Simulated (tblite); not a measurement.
Molecular dynamics, with input and output: C2H7FOSi2

The run: molecular dynamics of C2H7FOSi2. Method and program: GFN2-xTB Langevin dynamics, gas phase (tblite 0.8.0).

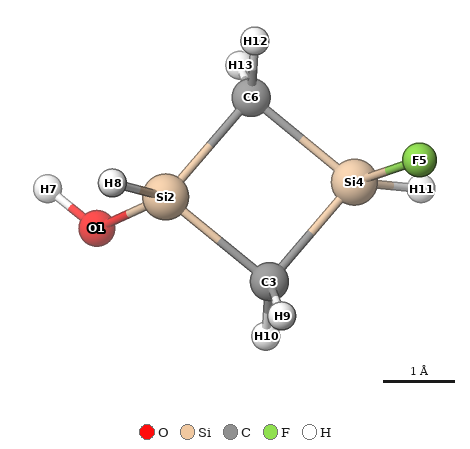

**Figure 1.** The input geometry (ball-and-stick view, seen at a tilt; atoms are numbered from 1 in the order of the input). Bond lengths as drawn: C–H 1.09 Å, C–Si 1.91 to 1.92 Å, F–Si 1.62 Å, H–O 0.95 Å, H–Si 1.45 to 1.46 Å and O–Si 1.63 Å.

**Input file**
```
{"job": {"kind": "md", "xc": "GFN2-xTB", "basis": "xTB", "temperature": 600, "steps": 2000, "every": 50}, "charge": 0, "multiplicity": 1}
O      1.446571    -1.359084    -1.301774
Si     1.036282     0.018497    -0.534741
C     -0.734814     0.480777    -1.083495
Si    -1.379174     0.281560     0.698952
F     -1.774808     1.725872     1.322737
C      0.373719    -0.225463     1.251135
H      2.213190    -1.862427    -1.042696
H      2.092665     1.021930    -0.666130
H     -0.843523     1.482678    -1.487223
H     -1.165634    -0.201642    -1.809048
H     -2.530926    -0.550451     0.999693
H      0.807983     0.427928     2.002005
H      0.454081    -1.239688     1.632857
```

The first line tells a small driver script what to run in tblite; the rest is the geometry in Å.

Machine: 1 CPU thread, shared host.

Launch command:
```bash
OMP_NUM_THREADS=1 python <driver script> task.json out
```

**Output**
```
t/fs     T/K      E/eV
    0.0   500.1   -549.15840
   25.0   363.3   -548.76418
   50.0   321.1   -548.31429
   75.0   534.5   -548.61851
  100.0   464.4   -548.53177
  125.0   523.2   -548.33466
  150.0   308.0   -548.12277
  175.0   493.2   -548.51353
  200.0   543.6   -548.46165
  225.0   481.2   -548.45169
  250.0   509.3   -548.35142
  275.0   391.6   -548.29240
  300.0   614.5   -548.57371
  325.0   354.7   -548.23166
  350.0   548.3   -548.52205
  375.0   530.1   -548.37540
  400.0   522.1   -547.88626
  425.0   786.8   -548.30163
  450.0   517.3   -548.02914
  475.0   740.1   -548.38647
  500.0   622.7   -548.48559
  525.0   686.0   -548.36977
  550.0   680.2   -548.38936
  575.0   523.8   -548.51771
  600.0   531.4   -548.28329
  625.0   330.9   -548.11744
  650.0   638.8   -548.41917
  675.0   666.0   -548.31930
  700.0   474.2   -548.40594
  725.0   512.0   -548.24156
  750.0   655.1   -548.39648
  775.0   662.6   -548.19254
  800.0   606.4   -547.93195
  825.0   653.9   -548.14756
  850.0   444.3   -548.20386
  875.0   310.8   -548.06694
  900.0   532.1   -548.40775
  925.0   793.9   -548.23882
  950.0   701.1   -548.29675
  975.0   559.6   -548.04430
 1000.0   779.2   -548.39360
```

**Trajectory as extended XYZ (Å, eV, eV/Å), 16 of the 41 frames kept, from step=0 to step=40**
```
13
Properties=species:S:1:pos:R:3:forces:R:3 step=0 time_fs=0.0 energy=-549.15840 temperature=500.1
O     1.4466   -1.3591   -1.3018    0.0007  -0.0010   0.0021
Si    1.0363    0.0185   -0.5347    0.0076   0.0011   0.0000
C    -0.7348    0.4808   -1.0835    0.0014  -0.0019   0.0043
Si   -1.3792    0.2816    0.6990   -0.0010   0.0025  -0.0002
F    -1.7748    1.7259    1.3227    0.0017  -0.0031   0.0003
C     0.3737   -0.2255    1.2511    0.0027  -0.0003   0.0011
H     2.2132   -1.8624   -1.0427   -0.0039   0.0024  -0.0021
H     2.0927    1.0219   -0.6661   -0.0051  -0.0005  -0.0043
H    -0.8435    1.4827   -1.4872    0.0016   0.0052  -0.0027
H    -1.1656   -0.2016   -1.8090   -0.0013  -0.0037  -0.0019
H    -2.5309   -0.5505    0.9997   -0.0009  -0.0005  -0.0015
H     0.8080    0.4279    2.0020   -0.0015   0.0008   0.0039
H     0.4541   -1.2397    1.6329   -0.0019  -0.0009   0.0011
13
Properties=species:S:1:pos:R:3:forces:R:3 step=3 time_fs=75.0 energy=-548.61851 temperature=534.5
O     1.3283   -1.3650   -1.1620   -0.2780  -0.7082  -1.2524
Si    0.9428    0.0308   -0.5079   -0.3006   1.6306   0.6100
C    -0.8600    0.5896   -1.0033    2.1798   1.8561  -0.1557
Si   -1.5605    0.3718    0.7231   -0.2804   0.0122   0.0519
F    -1.9241    1.8489    1.3351    0.1731  -0.4478   0.0183
C     0.2029   -0.2933    1.2374   -0.6497   0.1320   0.5600
H     1.9085   -1.8800   -0.6464    0.7565  -0.9233   0.4092
H     2.2141    0.9036   -0.6320   -1.0720  -0.4138   0.1650
H    -0.8418    1.5355   -1.5781   -0.2009   0.1197   0.9398
H    -1.2346   -0.0179   -1.7365   -1.0857  -2.0135  -1.4622
H    -2.8875   -0.3106    0.7396    0.6635   0.1861   0.2456
H     0.6253    0.4111    1.9528    0.0157  -0.2607   0.2470
H     0.2431   -1.3170    1.6784    0.0787   0.8307  -0.3765
13
Properties=species:S:1:pos:R:3:forces:R:3 step=5 time_fs=125.0 energy=-548.33466 temperature=523.2
O     1.4607   -1.5070   -0.7447   -0.3154   0.4808  -1.1054
Si    0.7996   -0.0289   -0.4348    0.2008  -0.2125  -2.0557
C    -0.9354    0.5214   -1.1789   -1.2201  -0.8390  -1.5692
Si   -1.6956    0.4295    0.6145    1.7808  -0.9166  -0.5128
F    -1.7579    1.8784    1.2994   -0.4722   0.5204   0.0260
C     0.1460   -0.0797    1.2530   -2.3872  -0.5591   0.5594
H     1.6733   -1.5561   -1.6903    0.0258  -0.4393   0.7163
H     1.7901    0.9110   -0.8622    0.5222   0.6253  -0.1111
H    -0.9870    1.5517   -1.5263    0.4524   0.2082   0.2808
H    -1.4424    0.0181   -2.1818    1.0921   0.4768   2.6495
H    -2.8851   -0.3468    0.8901   -0.0480   0.1265   0.1005
H     0.5176    0.6719    1.9055    0.2747   0.1634   0.6815
H     0.1979   -1.0891    1.6610    0.0942   0.3651   0.3402
13
Properties=species:S:1:pos:R:3:forces:R:3 step=8 time_fs=200.0 energy=-548.46165 temperature=543.6
O     1.1788   -1.4495   -0.9716    1.0878  -0.4398  -0.9637
Si    0.7320    0.0373   -0.4408   -0.3147  -0.9971   0.6729
C    -1.0603    0.3572   -1.0020    1.2142   1.8294   1.7971
Si   -1.6838    0.4889    0.7741   -0.5326  -0.4457   0.5759
F    -1.8519    2.0276    1.3200    0.2048  -0.4553  -0.2592
C    -0.0583   -0.3432    1.3842    0.1872  -0.5506   0.2676
H     1.7448   -1.8340   -1.7036   -1.0699   1.0981   1.3508
H     1.5419    1.1897   -0.8595    0.2300  -0.2896   0.3341
H    -1.2012    1.3168   -1.4442   -0.1834   0.3052  -0.9257
H    -1.3430   -0.4384   -1.5745   -1.2818  -1.5265  -1.4264
H    -3.0522   -0.0299    0.9798    0.3837   0.1124   0.1456
H     0.4281    0.0257    2.3291   -0.4030  -0.1928  -1.0510
H    -0.2532   -1.4608    1.5797    0.4779   1.5522  -0.5178
13
Properties=species:S:1:pos:R:3:forces:R:3 step=11 time_fs=275.0 energy=-548.29240 temperature=391.6
O     0.9981   -1.4597   -0.9815    1.3408  -0.7579  -3.1133
Si    0.3282   -0.1305   -0.4430    0.3346   2.0798   1.9940
C    -1.4953    0.1909   -0.7399   -0.0172  -0.8126   0.0587
Si   -1.8211    0.3007    1.1331   -0.2188   0.0760   0.4586
F    -1.6859    1.9108    1.3853   -0.1038  -0.1393   0.0644
C    -0.0117   -0.2669    1.4922    0.1085  -2.0351  -0.0997
H     1.3467   -1.2444   -1.9156   -0.6043  -1.1411   2.0107
H     1.2884    0.9214   -0.8023   -0.1376   0.2406   0.0466
H    -1.8360    1.1315   -1.1042    0.0824   0.4454  -0.7802
H    -1.8447   -0.6245   -1.3777   -0.6022   0.2707   0.3357
H    -3.2516    0.1298    1.5479    0.8140  -0.1903   0.0412
H     0.5981    0.1978    2.2395    0.0648   1.4084  -0.0323
H     0.2262   -1.3090    1.8928   -1.0612   0.5554  -0.9844
13
Properties=species:S:1:pos:R:3:forces:R:3 step=13 time_fs=325.0 energy=-548.23166 temperature=354.7
O     1.0408   -1.5230   -0.7257   -0.4949   2.5574   1.6875
Si    0.1494   -0.1273   -0.5820    2.0045  -1.7542   0.4417
C    -1.6881   -0.0413   -0.6392   -2.6252   1.4207  -0.1729
Si   -1.8897    0.4077    1.2538    1.0801  -0.5312  -0.4345
F    -1.9397    1.9105    1.8513   -0.2036   0.0287  -0.2094
C    -0.0646   -0.2476    1.3450    0.3618   3.1698   0.6368
H     1.0875   -2.2443   -1.2670   -0.0289  -1.9774  -1.9214
H     0.7870    0.7365   -1.5681   -0.0053   0.3346   0.2560
H    -2.2432    0.5237   -1.4311    0.7586   0.0685   0.6208
H    -2.2316   -0.9555   -0.6746    0.0477  -1.1962  -0.1605
H    -2.9561   -0.3630    1.8879    0.0008   0.2928   0.0791
H     0.6786    0.2457    2.0697   -1.0722  -0.3727  -1.1287
H    -0.1211   -1.2226    1.6819    0.1767  -2.0408   0.3055
13
Properties=species:S:1:pos:R:3:forces:R:3 step=16 time_fs=400.0 energy=-547.88626 temperature=522.1
O     0.6413   -1.7265   -0.8238   -2.1482   0.9501  -0.7123
Si    0.1620   -0.1857   -0.2952   -2.2113  -2.6152   1.9268
C    -1.8157    0.0083   -0.1748    0.1377   1.3082  -2.2190
Si   -1.7631    0.2863    1.6748   -1.8752  -0.2984   0.6751
F    -2.5607    1.7247    1.9194    0.7363  -0.4275   0.0747
C     0.1584    0.2106    1.6428    0.0722  -0.7622   0.3304
H    -0.0657   -1.9613   -1.4885    1.4408  -0.1780   1.0407
H     1.0039    0.6176   -0.9866    1.6951   1.9993  -1.5736
H    -2.2779    0.9334   -0.7359    1.0457  -1.5163   0.9172
H    -2.3998   -0.8256   -0.5854    0.2978   0.1270   0.3434
H    -2.9014   -0.5598    2.2919    1.2172   0.4743  -0.0782
H     0.4832    1.2914    1.6365    0.3050  -1.3614   0.8893
H     0.6506   -0.5725    2.4087   -0.7131   2.3002  -1.6145
13
Properties=species:S:1:pos:R:3:forces:R:3 step=19 time_fs=475.0 energy=-548.38647 temperature=740.1
O     0.9604   -1.7428   -0.1476   -2.4793   0.1903  -0.1541
Si    0.2044   -0.2140   -0.1449    1.3543  -0.9504   0.9075
C    -1.6517   -0.4223    0.0467   -0.5602  -0.7171   0.4818
Si   -1.7012    0.0360    1.9023   -0.4279   0.5638   0.1123
F    -2.6689    1.3661    1.8144    0.1961  -0.2469   0.5084
C     0.1396    0.4996    1.6773   -1.8094  -0.2327  -1.9596
H     0.2015   -2.3994   -0.1592    1.7568   0.8184   0.0006
H     0.7848    0.5967   -1.2021   -0.0049  -0.0412   0.0053
H    -2.2748    0.1903   -0.6009   -0.1925  -0.6201   0.0682
H    -1.8885   -1.4863    0.0934   -0.4765   0.0695  -1.0805
H    -2.2212   -0.8137    3.0597    0.3836   0.6480  -0.9662
H     0.1744    1.5472    1.5275    0.3566   1.0376   0.4334
H     0.7500    0.1547    2.4158    1.9031  -0.5194   1.6430
13
Properties=species:S:1:pos:R:3:forces:R:3 step=21 time_fs=525.0 energy=-548.36977 temperature=686.0
O     1.4269   -1.4145    0.2247    0.1196   0.7793   0.2786
Si    0.1842   -0.4730   -0.1917    0.0743   1.2127   0.0618
C    -1.6409   -0.8985    0.0559    0.2330   1.0635   0.3604
Si   -1.7320    0.1941    1.6944    0.3748  -1.7841  -0.4749
F    -2.7760    1.4009    1.8507   -0.1978   0.1083  -0.0097
C     0.0423    0.7586    1.3200    1.9277  -0.4294   0.3540
H     1.4224   -2.3394    0.1683    0.0246  -1.3729  -0.1594
H     0.4428   -0.0521   -1.5612    0.1107   0.1701  -0.1122
H    -2.2655   -0.5144   -0.7525    0.0205  -0.6053   0.1470
H    -1.6883   -1.9585    0.2067   -0.8987  -0.3527  -0.0565
H    -2.0698   -0.9181    2.6382    0.1255   0.8864   0.1382
H     0.1801    1.8344    1.0019    0.0344  -1.2105   0.8924
H     0.8949    0.3628    2.0853   -1.9486   1.5346  -1.4201
13
Properties=species:S:1:pos:R:3:forces:R:3 step=24 time_fs=600.0 energy=-548.28329 temperature=531.4
O     1.2208   -1.6456    0.4063   -2.6106   3.2454   2.5638
Si    0.1673   -0.4466   -0.1534    0.5598  -2.4747  -1.2270
C    -1.5409   -1.1851    0.4339    0.1825   0.5634   0.1786
Si   -1.6371    0.3456    1.5583   -2.9087   0.5008   1.5926
F    -3.0472    1.1726    1.1890    0.6666  -0.2869  -0.2887
C    -0.1329    1.0876    0.8025    1.6888   2.8316   1.1672
H     1.6389   -2.0422   -0.2628    2.3053  -2.1631  -3.0983
H     0.3941   -0.0904   -1.5936   -0.0176  -0.3620   0.4708
H    -2.4171   -1.3615   -0.1833    0.2085   0.3508  -0.2987
H    -1.4179   -2.1047    0.9744    0.2654  -0.3763   0.2722
H    -1.9564    0.5623    3.0070    0.5945  -0.5201  -0.4825
H    -0.4061    1.8991    0.1335   -0.2402  -0.0550  -0.2950
H     0.6138    1.6502    1.4573   -0.6944  -1.2540  -0.5550
13
Properties=species:S:1:pos:R:3:forces:R:3 step=27 time_fs=675.0 energy=-548.31930 temperature=666.0
O     1.0759   -1.6150    0.5086   -4.9669   0.1853  -0.9046
Si   -0.0248   -0.4774   -0.1176    1.9781  -0.5588   1.0785
C    -1.5995   -1.0634    0.6874   -2.3612   2.4272  -1.7078
Si   -1.8887    0.6367    1.5570    1.6169   0.2294  -1.8590
F    -2.9458    1.2661    0.4806   -0.1051   0.1468   0.4003
C    -0.1149    1.2343    0.8127   -2.7773  -1.7679  -1.3683
H     1.9366   -1.4454    0.6163    4.1667   0.8942   0.4189
H     0.2242   -0.4387   -1.5309   -0.0764   0.0656  -0.5106
H    -2.4560   -1.0556   -0.0758    1.0265  -0.1355   0.6966
H    -1.6920   -1.9787    1.1275    0.1902  -2.0706   1.3595
H    -2.1952    1.1441    2.8413   -0.3803   0.0368   0.7165
H    -0.0901    2.1141    0.2063   -0.3362   0.3723  -0.4281
H     0.5846    1.3717    1.5332    2.0250   0.1752   2.1080
13
Properties=species:S:1:pos:R:3:forces:R:3 step=29 time_fs=725.0 energy=-548.24156 temperature=512.0
O     1.3688   -1.2739    0.3054    1.4151   0.1356  -1.1640
Si   -0.0200   -0.4724   -0.0139   -0.1071  -0.8331   2.2782
C    -1.6669   -1.1816    0.9081    0.3206   0.0280  -0.0324
Si   -2.0731    0.7085    1.3147    1.4006   0.1114   0.1049
F    -2.9080    1.5925    0.2063   -0.0771  -0.6307   0.3755
C    -0.1867    1.2309    0.7706   -1.7984  -0.1536   1.2545
H     2.1426   -1.1493   -0.3215   -1.4793  -0.2814   1.3009
H    -0.1943   -0.4529   -1.3856   -0.3335   0.0562  -2.0391
H    -2.4256   -1.4306    0.1550    0.3199  -0.2978   0.0413
H    -1.6156   -2.1234    1.6141   -0.0456   2.2725  -1.0110
H    -2.6354    1.1337    2.6158    0.1025  -0.1563  -0.5316
H    -0.1564    2.0838    0.0913    0.1275  -0.1340   0.3838
H     0.3152    1.4435    1.7350    0.1547  -0.1167  -0.9609
13
Properties=species:S:1:pos:R:3:forces:R:3 step=32 time_fs=800.0 energy=-547.93195 temperature=606.4
O     1.4513   -1.1933    0.1436   -0.1893   2.1570   0.5798
Si   -0.1154   -0.5095    0.0520    2.4237  -0.1694   0.5928
C    -1.5412   -1.0580    1.1566   -2.8654  -0.0308  -5.1319
Si   -2.1560    0.6535    1.1092   -0.2300   2.3022   3.3112
F    -3.1333    1.0105   -0.0487   -1.1001   0.2335  -1.3993
C    -0.3947    1.2466    0.8166   -0.0754  -0.5181  -1.7983
H     2.1198   -0.4682    0.2790   -0.8880  -1.4654  -0.1403
H    -0.3145   -0.8481   -1.2853   -0.5471   0.0039  -1.6633
H    -2.2773   -1.7744    0.7730    0.4637  -0.1989   0.1746
H    -1.0748   -1.3761    1.9295    2.1814  -2.1085   5.5013
H    -2.7447    1.3067    2.3744    0.2177  -0.5593  -0.9718
H    -0.1842    2.0615    0.1397   -0.1300   0.2707  -0.0677
H     0.0853    1.4520    1.7273    0.7388   0.0832   1.0131
13
Properties=species:S:1:pos:R:3:forces:R:3 step=35 time_fs=875.0 energy=-548.06694 temperature=310.8
O     1.4184   -1.2417    0.1954   -0.6277   0.4191   0.8233
Si   -0.1235   -0.5782    0.1589    0.7793  -0.6661  -0.6550
C    -1.4013   -0.8837    1.5287    0.8581  -0.9249   1.6750
Si   -2.3006    0.7967    1.2462    1.0559  -0.9328  -1.1656
F    -3.3773    0.3034    0.0844    0.4829   0.5828   0.5756
C    -0.5371    1.2421    0.4935   -0.4071   0.0757  -0.6179
H     1.9613   -1.3353    1.0008   -0.6487   0.1732  -0.7529
H    -0.4464   -0.8171   -1.2242   -0.0026  -0.3387  -0.2830
H    -2.1065   -1.7798    1.4782    1.4348   0.9577   0.6742
H    -0.5590   -0.8582    2.4549   -2.7938  -0.4817  -1.4672
H    -3.1021    1.5034    2.2104   -0.0043   0.1662   0.0421
H    -0.2849    1.8999   -0.3403   -0.5966   0.2271   0.2715
H     0.0879    1.5169    1.3024    0.4698   0.7427   0.8800
13
Properties=species:S:1:pos:R:3:forces:R:3 step=37 time_fs=925.0 energy=-548.23882 temperature=793.9
O     1.2438   -0.8788    0.2658    2.2239  -0.7032  -0.0171
Si   -0.3029   -0.6735    0.1398   -0.9145  -0.4113  -2.2123
C    -1.3015   -1.2514    1.5738   -2.0400   1.7874  -1.8034
Si   -2.3365    0.3682    1.3608    0.3507  -0.3231  -0.9543
F    -3.4704    0.2407    0.2155   -0.3599  -0.2700   0.1970
C    -0.8967    1.0984    0.2965    0.0925   1.2684   1.5319
H     1.7006   -0.1659    0.6575    0.9439   0.6145   0.5001
H    -0.4893   -1.4309   -1.0989   -0.3109   0.1616  -0.0311
H    -1.8368   -2.1292    1.4483   -0.8708  -1.5509  -0.0195
H    -0.6884   -1.2837    2.3691    1.5531  -0.2087   3.0156
H    -2.9402    0.8628    2.5480   -0.3154   0.4267   0.4463
H    -0.9822    1.7071   -0.6340   -0.1690  -0.2920   1.1895
H    -0.3468    1.6600    1.1517   -0.1835  -0.4994  -1.8425
13
Properties=species:S:1:pos:R:3:forces:R:3 step=40 time_fs=1000.0 energy=-548.39360 temperature=779.2
O     1.3741   -0.5904    0.4454   -0.3005   1.0564   0.0162
Si   -0.1963   -0.8383   -0.0144   -0.3249   0.7944   1.9401
C    -1.4502   -1.4439    1.4153    1.8117  -2.4355   1.9229
Si   -2.4617    0.0721    1.2250   -2.5455   0.4842  -0.8182
F    -3.9451   -0.1316    0.4307    1.1655   0.0118   0.5471
C    -1.2296    0.8376    0.0136    0.4846  -0.1246  -0.2508
H     1.6279    0.3352    0.6444   -0.1687  -1.1035  -0.1205
H    -0.0938   -1.7933   -1.0385    0.0417  -0.5711  -1.0414
H    -2.0223   -2.4370    1.4296    0.9133   1.3083  -0.5534
H    -0.8528   -1.5516    2.4602   -1.2419   0.5345  -2.0854
H    -2.9662    0.6363    2.4434   -0.0653   0.4570   0.3195
H    -1.4910    1.1886   -0.9995   -0.2500  -0.0966   0.7181
H    -0.8301    1.6958    0.5773    0.4801  -0.3153  -0.5943
```

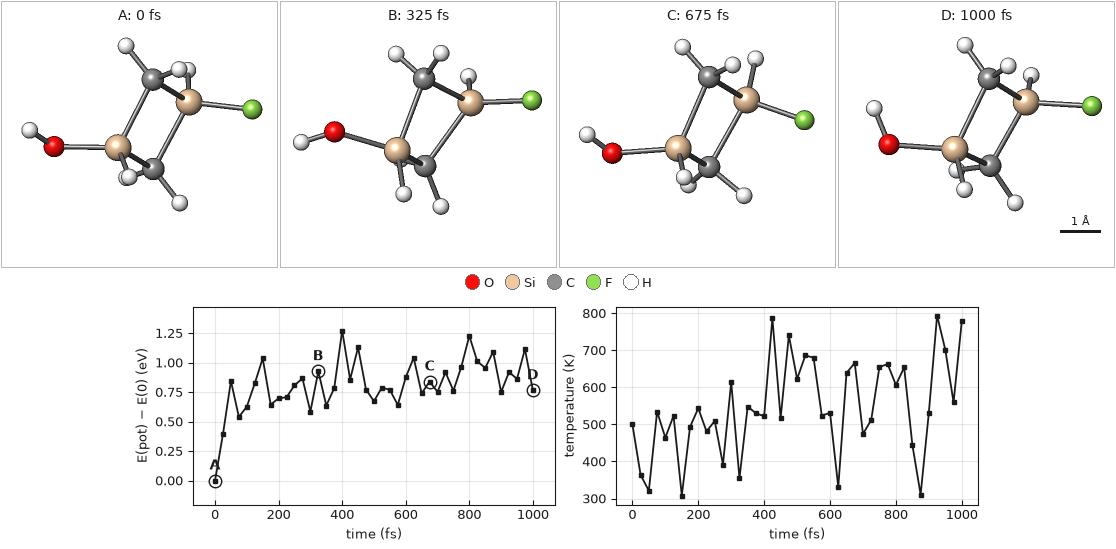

**Figure 2.** Frames of the molecular dynamics (ball-and-stick, seen at a tilt) above the curves, on which the letters mark them. The trajectory kept here has 41 frames over 1000 fs. The temperature starts at 500 K, ranges from 308 to 794 K and averages 589 K over the second half. The potential energy ends 0.765 eV above its first value. After an unweighted best fit of the last frame on the first, the root-mean-square displacement is 0.27 Å, and H7 has moved furthest (0.51 Å).

**Key numbers**

| quantity | value |
| --- | --- |
| outcome | finished |
| mean temperature over the second half | 589 K |
| trajectory | 41 frames kept, 1000 fs |
| wall time | 42 s |
| peak memory | 0.18 GiB |

Hardware used: one thread of AMD EPYC. The machine was shared with other jobs.
